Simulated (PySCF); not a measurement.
C$_{5}$H$_{8}$OSSi

```yaml
atoms:
  - { symbol: C, position_ang: [-1.5393, 1.3230, -0.0041] }
  - { symbol: C, position_ang: [-1.2706, 0.0229, -0.0118] }
  - { symbol: C, position_ang: [-2.3489, -1.0094, 0.0918] }
  - { symbol: Si, position_ang: [0.4798, -0.6468, -0.1534] }
  - { symbol: O, position_ang: [1.5350, 0.4808, -0.7027] }
  - { symbol: C, position_ang: [2.6103, 0.7603, 0.0764] }
  - { symbol: C, position_ang: [2.7433, 0.1662, 1.2541] }
  - { symbol: S, position_ang: [1.4985, -0.9686, 1.7334] }
  - { symbol: H, position_ang: [-0.7627, 2.0652, -0.0851] }
  - { symbol: H, position_ang: [-2.5492, 1.6959, 0.0778] }
  - { symbol: H, position_ang: [-3.3311, -0.5481, 0.1620] }
  - { symbol: H, position_ang: [-2.3255, -1.6602, -0.7807] }
  - { symbol: H, position_ang: [-2.1864, -1.6316, 0.9702] }
  - { symbol: H, position_ang: [0.5976, -1.8494, -0.9741] }
  - { symbol: H, position_ang: [3.2943, 1.4803, -0.3416] }
  - { symbol: H, position_ang: [3.5474, 0.3283, 1.9438] }
```

Geometry: GFN2-xTB.

Theory: CAM-B3LYP/def2-SVPD, SCF density, gas phase in PySCF.

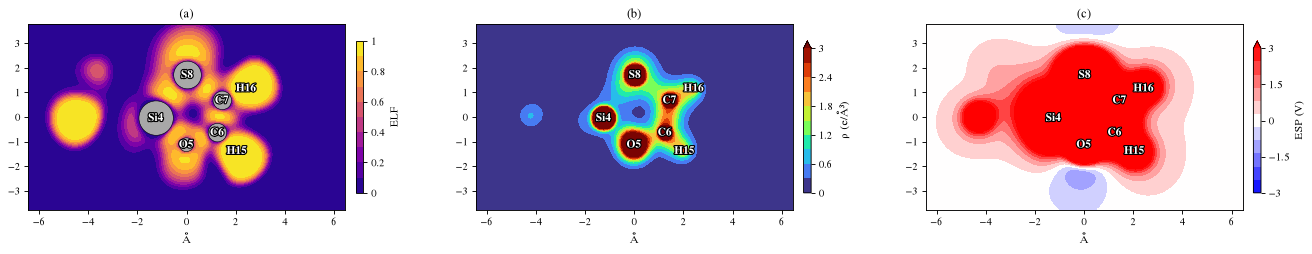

Figure 1. (a) electron localisation function; (b) electron density; (c) molecular electrostatic potential on the plane of atoms O5, C6 and H15. Grey discs cover the atomic cores in the ELF map.

> What does the map show?

Atoms in the plane: Si, O, C, S and H.
C–C (1.33 Å): the density is about 2.4 e/Å³ at the midpoint; the ELF peaks at about 0.95 between the atoms (a multiple bond).
C–O (1.36 Å): the density is about 2.3 e/Å³ at the midpoint, with its minimum of 1.9 e/Å³ about 0.5 Å from C; the ELF peaks at about 0.90 between the atoms: a shared but strongly polarised pair.
Si–O (1.64 Å): ρ is about 1.1 e/Å³ halfway; the ELF peaks at about 0.90 between the atoms: a polar covalent bond.
C–S (1.75 Å): ρ is about 1.4 e/Å³ halfway; the ELF peaks at about 0.95 between the atoms (a shared electron pair).
Si–S (2.17 Å): ρ at the midpoint is about 0.81 e/Å³; the ELF peaks at about 0.95 between the atoms; localised, covalent bonding.
The ELF also peaks beside O5 and S8, away from the bonds: lone-pair regions.
In this plane, outside the dense part of the molecule, the potential is most negative (−1.3 V) near O5.

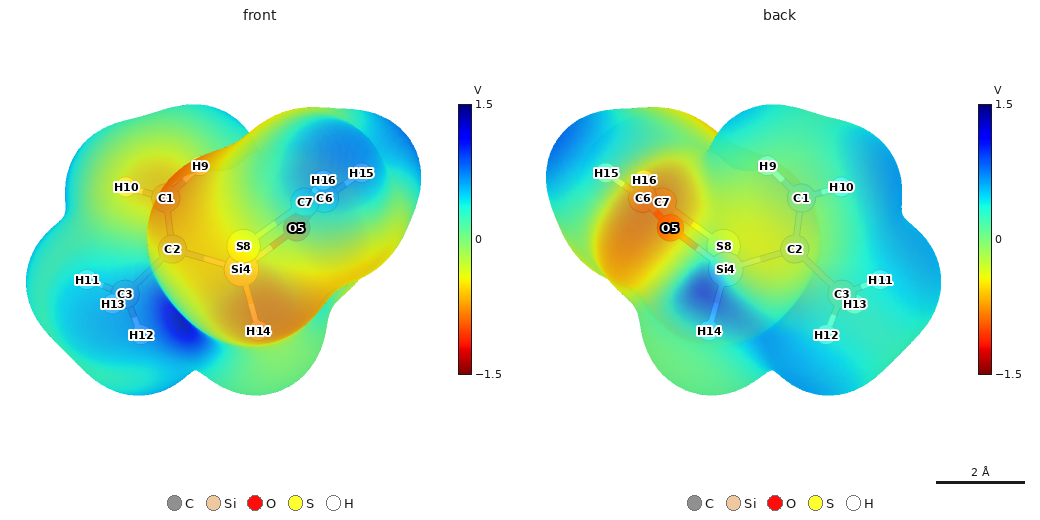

Figure 2. The molecular electrostatic potential painted on the density surface at 0.001 e/bohr³, seen from the front and from behind; the colour scale runs from red (negative) to blue (positive).

> Describe the electrostatic potential map.

The most negative region (about −0.9 V) lies over O5 and S8, the most positive (about +1.1 V) over Si4.

> What dipole moment does the calculation give?

Its dipole moment is 1.17 D.

Run time: the TDDFT CAM-B3LYP/def2-SVPD run behind this (16 atoms in its input) took 1.9 min of wall time on one thread of Arm Neoverse N1, with a peak memory of 1.1 GiB. The host was shared, so the time is rough.
